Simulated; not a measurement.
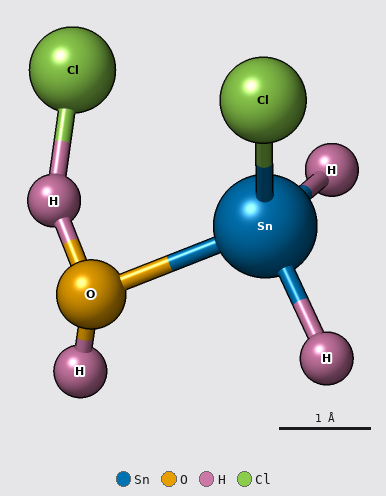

Figure 1. The starting structure (ball-and-stick view, seen at a tilt). Sticks mark near contacts. Bond lengths as drawn: Cl–H 1.51 Å, Cl–Sn 2.33 Å, H–O 0.97 to 1.24 Å, H–Sn 1.70 to 1.72 Å and O–Sn 2.09 Å.

## Molecular dynamics, with input and output: SnH₄Cl₂O (part 1 of 4)

System: SnH₄Cl₂O.
Method: RKS PBE0/def2-SVP.

It belongs to a series of runs on one base structure; here: dynamics from the highest image of the converged band.

Input
```yaml
crystal:
  periodic: [false, false, false]
  atoms:
    - { symbol: Sn, position_ang: [-0.022487, 0.069076, -0.083807] }
    - { symbol: O, position_ang: [0.15667, 0.025882, 1.9983] }
    - { symbol: H, position_ang: [-0.623402, -0.154048, 2.53985] }
    - { symbol: Cl, position_ang: [2.046121, -0.49109, -0.996143] }
    - { symbol: H, position_ang: [-0.776652, 1.446244, -0.724376] }
    - { symbol: H, position_ang: [-0.945933, -1.373088, -0.203909] }
    - { symbol: Cl, position_ang: [1.341328, 2.318581, 1.34762] }
    - { symbol: H, position_ang: [0.707657, 1.133141, 2.043264] }
basis:
  gaussian: { orbitals: def2-SVP }
hamiltonian:
  xc: pbe0
md:
  timestep: 0.5
  n_steps: 200
  ensemble: nve
  temperature: 300.0
  initial_velocities: maxwell_boltzmann
  seed: 7629
```

Launched with:
```bash
dft run input.yaml --threads 2 --pin off --max-ram 3072MiB --backend cpu --events-out ev --progress --plain --runs-dir out
```

The program's output
```
Engine: dft, x86_64-unknown-linux-gnu
Functional definition: PBE0
  parameter a = 0.25
  parameter kappa = 0.804
  parameter beta = 0.06672455060314922
  exchange = (1 - a)*pbe_x(kappa = kappa, mu = beta*pi^2/3) + a*exact_x
  correlation = pbe_c(beta = beta)
1069 factors; integrals over basis functions are off by at most 3.6e-4 eV
mean field evaluation 1: about -32966.6344 eV, gradient 4.4e1 eV
mean field evaluation 2: about -32959.8532 eV, gradient 7.4e1 eV
mean field evaluation 4: about -32970.1889 eV, gradient 2.5e0 eV
mean field evaluation 8: about -32970.2063 eV, gradient 1.5e-1 eV
mean field -32970.20634509 eV, -1211.6327351734 hartree, gradient 5.2e-5 eV, S^2 0.000000; 0 other end points of the search recorded, 0 dependent functions left out
the calculation of the forces begins
reference -32970.20637289 eV, -1211.6327361953 hartree; 34, 34 occupied and 62, 62 virtual orbitals, 1069 factors
md step     0: t =     0.00 fs  T =   300.0 K  F+E_penalty+E_count = -32970.20634509 eV  E_kin = 0.232668 eV  conserved = -32969.97367709 eV  (24 SCF iters)
these checks for a lower state are left out or cut short: starts, cluster_reference, orbital_swaps, neighbouring_geometries, increment
1069 factors; integrals over basis functions are off by at most 3.6e-4 eV
mean field evaluation 16: about -32970.2022 eV, gradient 1.0e0 eV
mean field -32970.20417727 eV, -1211.6326555075 hartree, gradient 8.9e-6 eV, S^2 0.000000; 0 other end points of the search recorded, 0 dependent functions left out
the calculation of the forces begins
reference -32970.20420507 eV, -1211.6326565293 hartree; 34, 34 occupied and 62, 62 virtual orbitals, 1069 factors
md step     1: t =     0.50 fs  T =   297.3 K  F+E_penalty+E_count = -32970.20417727 eV  E_kin = 0.230544 eV  conserved = -32969.97363282 eV  (27 SCF iters)
[... from here on the SCF iterations and repeated set-up lines of each step are left out, up to the last step ...]
md step     2: t =     1.00 fs  T =   289.9 K  F+E_penalty+E_count = -32970.19837284 eV  E_kin = 0.224847 eV  conserved = -32969.97352619 eV  (27 SCF iters)
md step     3: t =     1.50 fs  T =   280.0 K  F+E_penalty+E_count = -32970.19057299 eV  E_kin = 0.217164 eV  conserved = -32969.97340858 eV  (27 SCF iters)
md step     4: t =     2.00 fs  T =   269.8 K  F+E_penalty+E_count = -32970.18258693 eV  E_kin = 0.209249 eV  conserved = -32969.97333819 eV  (27 SCF iters)
md step     5: t =     2.50 fs  T =   260.7 K  F+E_penalty+E_count = -32970.17551105 eV  E_kin = 0.202168 eV  conserved = -32969.97334271 eV  (27 SCF iters)
md step     6: t =     3.00 fs  T =   252.6 K  F+E_penalty+E_count = -32970.16931335 eV  E_kin = 0.195913 eV  conserved = -32969.97340044 eV  (27 SCF iters)
md step     7: t =     3.50 fs  T =   244.6 K  F+E_penalty+E_count = -32970.16314642 eV  E_kin = 0.189686 eV  conserved = -32969.97346011 eV  (28 SCF iters)
md step     8: t =     4.00 fs  T =   235.5 K  F+E_penalty+E_count = -32970.15611708 eV  E_kin = 0.182640 eV  conserved = -32969.97347713 eV  (28 SCF iters)
md step     9: t =     4.50 fs  T =   225.0 K  F+E_penalty+E_count = -32970.14796890 eV  E_kin = 0.174530 eV  conserved = -32969.97343855 eV  (28 SCF iters)
md step    10: t =     5.00 fs  T =   213.9 K  F+E_penalty+E_count = -32970.13929126 eV  E_kin = 0.165927 eV  conserved = -32969.97336456 eV  (28 SCF iters)
md step    11: t =     5.50 fs  T =   203.6 K  F+E_penalty+E_count = -32970.13122990 eV  E_kin = 0.157939 eV  conserved = -32969.97329043 eV  (28 SCF iters)
md step    12: t =     6.00 fs  T =   195.6 K  F+E_penalty+E_count = -32970.12494214 eV  E_kin = 0.151693 eV  conserved = -32969.97324901 eV  (28 SCF iters)
md step    13: t =     6.50 fs  T =   190.6 K  F+E_penalty+E_count = -32970.12107611 eV  E_kin = 0.147817 eV  conserved = -32969.97325911 eV  (28 SCF iters)
md step    14: t =     7.00 fs  T =   188.4 K  F+E_penalty+E_count = -32970.11946930 eV  E_kin = 0.146149 eV  conserved = -32969.97332038 eV  (28 SCF iters)
md step    15: t =     7.50 fs  T =   187.9 K  F+E_penalty+E_count = -32970.11915527 eV  E_kin = 0.145742 eV  conserved = -32969.97341309 eV  (28 SCF iters)
md step    16: t =     8.00 fs  T =   187.2 K  F+E_penalty+E_count = -32970.11868084 eV  E_kin = 0.145178 eV  conserved = -32969.97350259 eV  (28 SCF iters)
md step    17: t =     8.50 fs  T =   184.5 K  F+E_penalty+E_count = -32970.11665742 eV  E_kin = 0.143107 eV  conserved = -32969.97355004 eV  (26 SCF iters)
md step    18: t =     9.00 fs  T =   179.0 K  F+E_penalty+E_count = -32970.11237194 eV  E_kin = 0.138844 eV  conserved = -32969.97352817 eV  (28 SCF iters)
md step    19: t =     9.50 fs  T =   171.2 K  F+E_penalty+E_count = -32970.10619415 eV  E_kin = 0.132754 eV  conserved = -32969.97344023 eV  (28 SCF iters)
md step    20: t =    10.00 fs  T =   162.7 K  F+E_penalty+E_count = -32970.09950820 eV  E_kin = 0.126183 eV  conserved = -32969.97332570 eV  (28 SCF iters)
md step    21: t =    10.50 fs  T =   155.8 K  F+E_penalty+E_count = -32970.09409396 eV  E_kin = 0.120851 eV  conserved = -32969.97324299 eV  (28 SCF iters)
md step    22: t =    11.00 fs  T =   152.2 K  F+E_penalty+E_count = -32970.09123527 eV  E_kin = 0.118002 eV  conserved = -32969.97323358 eV  (28 SCF iters)
md step    23: t =    11.50 fs  T =   151.9 K  F+E_penalty+E_count = -32970.09109411 eV  E_kin = 0.117800 eV  conserved = -32969.97329373 eV  (28 SCF iters)
md step    24: t =    12.00 fs  T =   153.9 K  F+E_penalty+E_count = -32970.09276325 eV  E_kin = 0.119384 eV  conserved = -32969.97337918 eV  (28 SCF iters)
md step    25: t =    12.50 fs  T =   156.7 K  F+E_penalty+E_count = -32970.09493306 eV  E_kin = 0.121496 eV  conserved = -32969.97343749 eV  (28 SCF iters)
md step    26: t =    13.00 fs  T =   158.9 K  F+E_penalty+E_count = -32970.09669502 eV  E_kin = 0.123255 eV  conserved = -32969.97343996 eV  (28 SCF iters)
md step    27: t =    13.50 fs  T =   160.7 K  F+E_penalty+E_count = -32970.09799369 eV  E_kin = 0.124601 eV  conserved = -32969.97339254 eV  (28 SCF iters)
md step    28: t =    14.00 fs  T =   162.8 K  F+E_penalty+E_count = -32970.09955168 eV  E_kin = 0.126226 eV  conserved = -32969.97332566 eV  (29 SCF iters)
md step    29: t =    14.50 fs  T =   166.5 K  F+E_penalty+E_count = -32970.10241369 eV  E_kin = 0.129139 eV  conserved = -32969.97327425 eV  (28 SCF iters)
md step    30: t =    15.00 fs  T =   172.9 K  F+E_penalty+E_count = -32970.10739323 eV  E_kin = 0.134129 eV  conserved = -32969.97326423 eV  (29 SCF iters)
md step    31: t =    15.50 fs  T =   182.3 K  F+E_penalty+E_count = -32970.11465493 eV  E_kin = 0.141350 eV  conserved = -32969.97330467 eV  (28 SCF iters)
md step    32: t =    16.00 fs  T =   193.6 K  F+E_penalty+E_count = -32970.12356698 eV  E_kin = 0.150182 eV  conserved = -32969.97338503 eV  (28 SCF iters)
md step    33: t =    16.50 fs  T =   205.5 K  F+E_penalty+E_count = -32970.13286684 eV  E_kin = 0.159389 eV  conserved = -32969.97347758 eV  (28 SCF iters)
md step    34: t =    17.00 fs  T =   216.0 K  F+E_penalty+E_count = -32970.14110201 eV  E_kin = 0.167557 eV  conserved = -32969.97354487 eV  (28 SCF iters)
md step    35: t =    17.50 fs  T =   223.9 K  F+E_penalty+E_count = -32970.14721649 eV  E_kin = 0.173662 eV  conserved = -32969.97355456 eV  (28 SCF iters)
md step    36: t =    18.00 fs  T =   228.9 K  F+E_penalty+E_count = -32970.15104580 eV  E_kin = 0.177547 eV  conserved = -32969.97349838 eV  (26 SCF iters)
md step    37: t =    18.50 fs  T =   232.1 K  F+E_penalty+E_count = -32970.15343029 eV  E_kin = 0.180025 eV  conserved = -32969.97340499 eV  (28 SCF iters)
md step    38: t =    19.00 fs  T =   235.2 K  F+E_penalty+E_count = -32970.15577327 eV  E_kin = 0.182444 eV  conserved = -32969.97332946 eV  (29 SCF iters)
md step    39: t =    19.50 fs  T =   239.7 K  F+E_penalty+E_count = -32970.15920589 eV  E_kin = 0.185884 eV  conserved = -32969.97332158 eV  (29 SCF iters)
md step    40: t =    20.00 fs  T =   245.6 K  F+E_penalty+E_count = -32970.16385302 eV  E_kin = 0.190463 eV  conserved = -32969.97338964 eV  (28 SCF iters)
md step    41: t =    20.50 fs  T =   251.7 K  F+E_penalty+E_count = -32970.16871621 eV  E_kin = 0.195222 eV  conserved = -32969.97349412 eV  (28 SCF iters)
md step    42: t =    21.00 fs  T =   256.2 K  F+E_penalty+E_count = -32970.17226386 eV  E_kin = 0.198688 eV  conserved = -32969.97357625 eV  (28 SCF iters)
md step    43: t =    21.50 fs  T =   257.5 K  F+E_penalty+E_count = -32970.17331259 eV  E_kin = 0.199717 eV  conserved = -32969.97359594 eV  (27 SCF iters)
md step    44: t =    22.00 fs  T =   255.4 K  F+E_penalty+E_count = -32970.17163760 eV  E_kin = 0.198087 eV  conserved = -32969.97355044 eV  (27 SCF iters)
md step    45: t =    22.50 fs  T =   250.9 K  F+E_penalty+E_count = -32970.16802017 eV  E_kin = 0.194552 eV  conserved = -32969.97346781 eV  (28 SCF iters)
md step    46: t =    23.00 fs  T =   245.5 K  F+E_penalty+E_count = -32970.16381608 eV  E_kin = 0.190428 eV  conserved = -32969.97338784 eV  (29 SCF iters)
md step    47: t =    23.50 fs  T =   241.1 K  F+E_penalty+E_count = -32970.16033062 eV  E_kin = 0.186986 eV  conserved = -32969.97334437 eV  (28 SCF iters)
md step    48: t =    24.00 fs  T =   238.4 K  F+E_penalty+E_count = -32970.15827910 eV  E_kin = 0.184924 eV  conserved = -32969.97335476 eV  (28 SCF iters)
md step    49: t =    24.50 fs  T =   237.4 K  F+E_penalty+E_count = -32970.15750832 eV  E_kin = 0.184092 eV  conserved = -32969.97341586 eV  (28 SCF iters)
md step    50: t =    25.00 fs  T =   236.7 K  F+E_penalty+E_count = -32970.15705146 eV  E_kin = 0.183547 eV  conserved = -32969.97350406 eV  (28 SCF iters)
md step    51: t =    25.50 fs  T =   234.6 K  F+E_penalty+E_count = -32970.15551037 eV  E_kin = 0.181929 eV  conserved = -32969.97358129 eV  (28 SCF iters)
md step    52: t =    26.00 fs  T =   229.6 K  F+E_penalty+E_count = -32970.15166923 eV  E_kin = 0.178063 eV  conserved = -32969.97360641 eV  (28 SCF iters)
md step    53: t =    26.50 fs  T =   221.2 K  F+E_penalty+E_count = -32970.14513636 eV  E_kin = 0.171581 eV  conserved = -32969.97355553 eV  (28 SCF iters)
md step    54: t =    27.00 fs  T =   210.5 K  F+E_penalty+E_count = -32970.13670395 eV  E_kin = 0.163264 eV  conserved = -32969.97344044 eV  (28 SCF iters)
md step    55: t =    27.50 fs  T =   199.6 K  F+E_penalty+E_count = -32970.12814937 eV  E_kin = 0.154838 eV  conserved = -32969.97331147 eV  (26 SCF iters)
md step    56: t =    28.00 fs  T =   191.1 K  F+E_penalty+E_count = -32970.12146067 eV  E_kin = 0.148229 eV  conserved = -32969.97323119 eV  (28 SCF iters)
md step    57: t =    28.50 fs  T =   186.5 K  F+E_penalty+E_count = -32970.11788140 eV  E_kin = 0.144647 eV  conserved = -32969.97323483 eV  (28 SCF iters)
md step    58: t =    29.00 fs  T =   185.8 K  F+E_penalty+E_count = -32970.11737684 eV  E_kin = 0.144071 eV  conserved = -32969.97330626 eV  (28 SCF iters)
md step    59: t =    29.50 fs  T =   187.6 K  F+E_penalty+E_count = -32970.11886849 eV  E_kin = 0.145476 eV  conserved = -32969.97339260 eV  (28 SCF iters)
md step    60: t =    30.00 fs  T =   190.3 K  F+E_penalty+E_count = -32970.12102061 eV  E_kin = 0.147576 eV  conserved = -32969.97344448 eV  (29 SCF iters)
md step    61: t =    30.50 fs  T =   192.8 K  F+E_penalty+E_count = -32970.12300018 eV  E_kin = 0.149556 eV  conserved = -32969.97344447 eV  (28 SCF iters)
md step    62: t =    31.00 fs  T =   195.2 K  F+E_penalty+E_count = -32970.12476462 eV  E_kin = 0.151356 eV  conserved = -32969.97340910 eV  (29 SCF iters)
md step    63: t =    31.50 fs  T =   197.9 K  F+E_penalty+E_count = -32970.12682699 eV  E_kin = 0.153455 eV  conserved = -32969.97337186 eV  (28 SCF iters)
md step    64: t =    32.00 fs  T =   201.6 K  F+E_penalty+E_count = -32970.12974704 eV  E_kin = 0.156384 eV  conserved = -32969.97336289 eV  (28 SCF iters)
md step    65: t =    32.50 fs  T =   206.6 K  F+E_penalty+E_count = -32970.13365479 eV  E_kin = 0.160258 eV  conserved = -32969.97339724 eV  (29 SCF iters)
md step    66: t =    33.00 fs  T =   212.2 K  F+E_penalty+E_count = -32970.13800610 eV  E_kin = 0.164535 eV  conserved = -32969.97347061 eV  (27 SCF iters)
md step    67: t =    33.50 fs  T =   216.7 K  F+E_penalty+E_count = -32970.14164908 eV  E_kin = 0.168089 eV  conserved = -32969.97356013 eV  (27 SCF iters)
md step    68: t =    34.00 fs  T =   218.6 K  F+E_penalty+E_count = -32970.14319198 eV  E_kin = 0.169563 eV  conserved = -32969.97362912 eV  (27 SCF iters)
md step    69: t =    34.50 fs  T =   216.6 K  F+E_penalty+E_count = -32970.14158750 eV  E_kin = 0.167949 eV  conserved = -32969.97363841 eV  (27 SCF iters)
md step    70: t =    35.00 fs  T =   210.4 K  F+E_penalty+E_count = -32970.13674305 eV  E_kin = 0.163178 eV  conserved = -32969.97356459 eV  (27 SCF iters)
md step    71: t =    35.50 fs  T =   201.7 K  F+E_penalty+E_count = -32970.12986031 eV  E_kin = 0.156439 eV  conserved = -32969.97342093 eV  (27 SCF iters)
md step    72: t =    36.00 fs  T =   193.3 K  F+E_penalty+E_count = -32970.12320535 eV  E_kin = 0.149944 eV  conserved = -32969.97326161 eV  (27 SCF iters)
md step    73: t =    36.50 fs  T =   188.4 K  F+E_penalty+E_count = -32970.11926198 eV  E_kin = 0.146104 eV  conserved = -32969.97315755 eV  (28 SCF iters)
md step    74: t =    37.00 fs  T =   188.9 K  F+E_penalty+E_count = -32970.11965064 eV  E_kin = 0.146498 eV  conserved = -32969.97315235 eV  (26 SCF iters)
md step    75: t =    37.50 fs  T =   195.0 K  F+E_penalty+E_count = -32970.12446962 eV  E_kin = 0.151237 eV  conserved = -32969.97323303 eV  (22 SCF iters)
md step    76: t =    38.00 fs  T =   205.2 K  F+E_penalty+E_count = -32970.13248675 eV  E_kin = 0.159144 eV  conserved = -32969.97334227 eV  (22 SCF iters)
md step    77: t =    38.50 fs  T =   217.4 K  F+E_penalty+E_count = -32970.14200307 eV  E_kin = 0.168583 eV  conserved = -32969.97342032 eV  (29 SCF iters)
md step    78: t =    39.00 fs  T =   229.9 K  F+E_penalty+E_count = -32970.15177200 eV  E_kin = 0.178332 eV  conserved = -32969.97343984 eV  (29 SCF iters)
md step    79: t =    39.50 fs  T =   242.4 K  F+E_penalty+E_count = -32970.16144159 eV  E_kin = 0.188029 eV  conserved = -32969.97341211 eV  (28 SCF iters)
md step    80: t =    40.00 fs  T =   255.3 K  F+E_penalty+E_count = -32970.17140401 eV  E_kin = 0.198033 eV  conserved = -32969.97337064 eV  (29 SCF iters)
md step    81: t =    40.50 fs  T =   269.4 K  F+E_penalty+E_count = -32970.18228437 eV  E_kin = 0.208934 eV  conserved = -32969.97335024 eV  (29 SCF iters)
md step    82: t =    41.00 fs  T =   285.0 K  F+E_penalty+E_count = -32970.19439089 eV  E_kin = 0.221018 eV  conserved = -32969.97337282 eV  (28 SCF iters)
md step    83: t =    41.50 fs  T =   301.6 K  F+E_penalty+E_count = -32970.20736126 eV  E_kin = 0.233920 eV  conserved = -32969.97344113 eV  (28 SCF iters)
md step    84: t =    42.00 fs  T =   317.9 K  F+E_penalty+E_count = -32970.22011591 eV  E_kin = 0.246578 eV  conserved = -32969.97353801 eV  (29 SCF iters)
md step    85: t =    42.50 fs  T =   332.0 K  F+E_penalty+E_count = -32970.23113382 eV  E_kin = 0.257504 eV  conserved = -32969.97362993 eV  (28 SCF iters)
md step    86: t =    43.00 fs  T =   342.1 K  F+E_penalty+E_count = -32970.23898738 eV  E_kin = 0.265311 eV  conserved = -32969.97367687 eV  (28 SCF iters)
md step    87: t =    43.50 fs  T =   347.3 K  F+E_penalty+E_count = -32970.24296705 eV  E_kin = 0.269317 eV  conserved = -32969.97365035 eV  (29 SCF iters)
md step    88: t =    44.00 fs  T =   348.1 K  F+E_penalty+E_count = -32970.24351110 eV  E_kin = 0.269958 eV  conserved = -32969.97355329 eV  (28 SCF iters)
md step    89: t =    44.50 fs  T =   346.5 K  F+E_penalty+E_count = -32970.24213914 eV  E_kin = 0.268711 eV  conserved = -32969.97342793 eV  (28 SCF iters)
md step    90: t =    45.00 fs  T =   344.9 K  F+E_penalty+E_count = -32970.24079360 eV  E_kin = 0.267457 eV  conserved = -32969.97333623 eV  (29 SCF iters)
md step    91: t =    45.50 fs  T =   345.0 K  F+E_penalty+E_count = -32970.24089838 eV  E_kin = 0.267578 eV  conserved = -32969.97332014 eV  (27 SCF iters)
md step    92: t =    46.00 fs  T =   347.3 K  F+E_penalty+E_count = -32970.24272929 eV  E_kin = 0.269357 eV  conserved = -32969.97337197 eV  (27 SCF iters)
md step    93: t =    46.50 fs  T =   350.8 K  F+E_penalty+E_count = -32970.24552751 eV  E_kin = 0.272085 eV  conserved = -32969.97344223 eV  (27 SCF iters)
md step    94: t =    47.00 fs  T =   354.3 K  F+E_penalty+E_count = -32970.24824213 eV  E_kin = 0.274765 eV  conserved = -32969.97347716 eV  (27 SCF iters)
md step    95: t =    47.50 fs  T =   357.0 K  F+E_penalty+E_count = -32970.25035112 eV  E_kin = 0.276899 eV  conserved = -32969.97345225 eV  (27 SCF iters)
md step    96: t =    48.00 fs  T =   359.6 K  F+E_penalty+E_count = -32970.25224758 eV  E_kin = 0.278866 eV  conserved = -32969.97338127 eV  (28 SCF iters)
md step    97: t =    48.50 fs  T =   363.3 K  F+E_penalty+E_count = -32970.25504565 eV  E_kin = 0.281744 eV  conserved = -32969.97330126 eV  (29 SCF iters)
md step    98: t =    49.00 fs  T =   369.7 K  F+E_penalty+E_count = -32970.26000964 eV  E_kin = 0.286757 eV  conserved = -32969.97325229 eV  (28 SCF iters)
md step    99: t =    49.50 fs  T =   379.9 K  F+E_penalty+E_count = -32970.26791978 eV  E_kin = 0.294658 eV  conserved = -32969.97326215 eV  (29 SCF iters)
md step   100: t =    50.00 fs  T =   393.6 K  F+E_penalty+E_count = -32970.27862583 eV  E_kin = 0.305287 eV  conserved = -32969.97333856 eV  (29 SCF iters)
md step   101: t =    50.50 fs  T =   409.3 K  F+E_penalty+E_count = -32970.29092294 eV  E_kin = 0.317457 eV  conserved = -32969.97346613 eV  (28 SCF iters)
md step   102: t =    51.00 fs  T =   424.4 K  F+E_penalty+E_count = -32970.30279417 eV  E_kin = 0.329185 eV  conserved = -32969.97360966 eV  (29 SCF iters)
md step   103: t =    51.50 fs  T =   436.1 K  F+E_penalty+E_count = -32970.31197863 eV  E_kin = 0.338258 eV  conserved = -32969.97372055 eV  (29 SCF iters)
md step   104: t =    52.00 fs  T =   442.2 K  F+E_penalty+E_count = -32970.31673656 eV  E_kin = 0.342983 eV  conserved = -32969.97375342 eV  (27 SCF iters)
md step   105: t =    52.50 fs  T =   442.1 K  F+E_penalty+E_count = -32970.31655277 eV  E_kin = 0.342865 eV  conserved = -32969.97368753 eV  (27 SCF iters)
md step   106: t =    53.00 fs  T =   437.0 K  F+E_penalty+E_count = -32970.31244159 eV  E_kin = 0.338897 eV  conserved = -32969.97354444 eV  (27 SCF iters)
md step   107: t =    53.50 fs  T =   429.6 K  F+E_penalty+E_count = -32970.30660006 eV  E_kin = 0.333215 eV  conserved = -32969.97338549 eV  (27 SCF iters)
```

Cost: the PBE0/def2-SVP dynamics run behind this (8 atoms in its input) took 11 min on 2 threads of Intel Xeon Platinum 8259CL (Skylake/Cascade Lake), with a peak memory of 0.25 GiB. The host was shared, so the time is rough. The program was a development build.
